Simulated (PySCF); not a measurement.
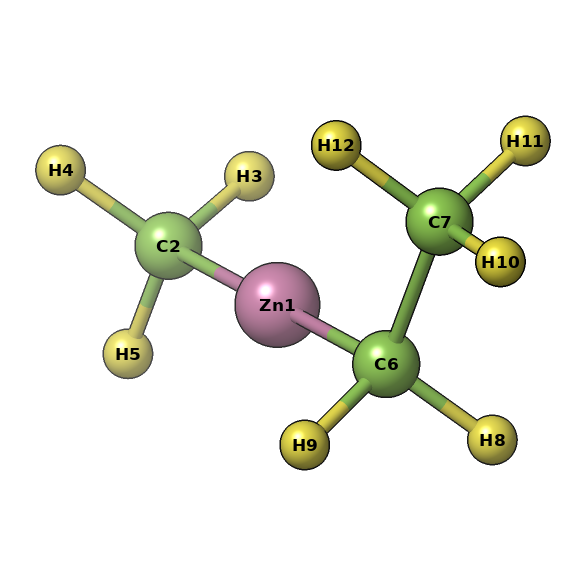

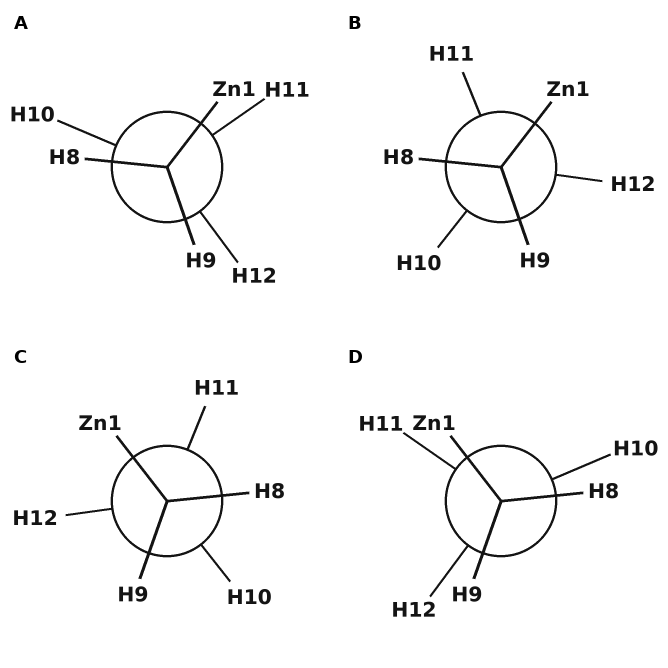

Atoms fade into the background with distance from the viewer. Bonds that would overlap in a projection are set slightly apart. The geometry was computed by an optimisation with PBE0-D3(BJ)/def2-SVP. No frequency run is at hand to confirm it as a minimum.

Question: Which Newman projection shows the view along C6–C7, with C6 in front?

Answer: B. The torsion angle Zn1–C6–C7–H10 is 180°, antiperiplanar (anti).

Timing: the PBE0-D3(BJ)/def2-SVP geometry optimisation behind this needed 57 s of wall time on one thread of Intel Xeon Platinum 8259CL. Shared host.
